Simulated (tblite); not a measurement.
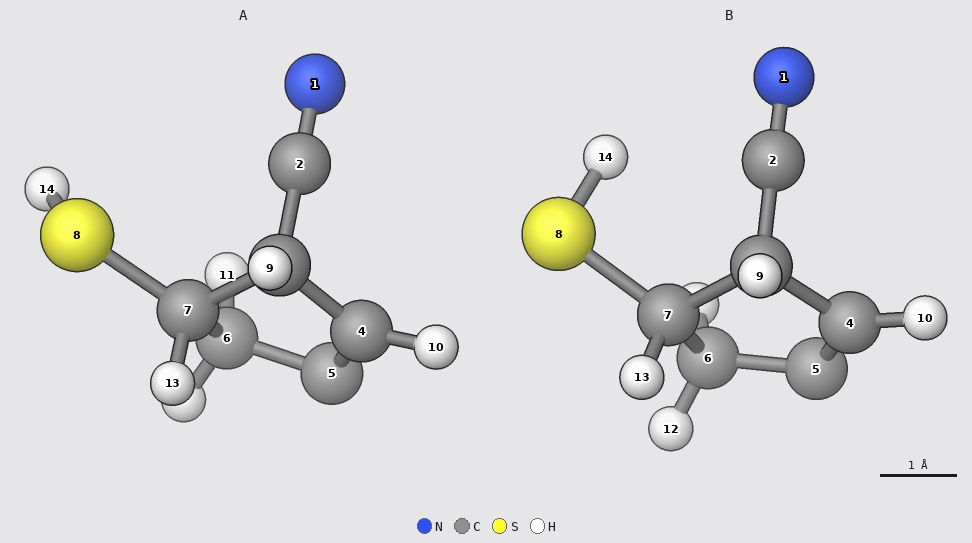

Two geometries of C6H6NS (multiplicity 2), drawn at one scale. One is the start of a relaxation, the other its converged end. The picture is a ball-and-stick view, seen at a tilt.

The calculation used tblite, GFN2-xTB geometry optimisation, gas phase. 

Question: Which one is relaxed?

Answer: Structure B is the relaxed one. An H atom moves most after the best rigid fit: 1.09 Å. By element the largest moves are H 1.09 Å, N 0.41 Å, S 0.30 Å, C 0.28 Å. Near-neighbour distances that change, for instance: C–C 1.491 → 1.557 Å, H–S 1.389 → 1.333 Å, C–C 1.357 → 1.304 Å, C–S 1.775 → 1.812 Å. Among the angles between lasting bonds that change: C–S–H 117.2° → 96.8°, C–C–H 120.1° → 130.0°, C–C–H 130.7° → 121.0°. Among other motions, torsion angles change about C–S by about 55°. The energy falls by 83.0 kJ/mol in 83 geometry steps.

Run time: the GFN2-xTB geometry optimisation behind this (14 atoms in its input) took 0.41 s of wall time on one thread of Arm Neoverse V2, with a peak memory of 0.18 GiB. The host was shared with other jobs, which can slow a run.
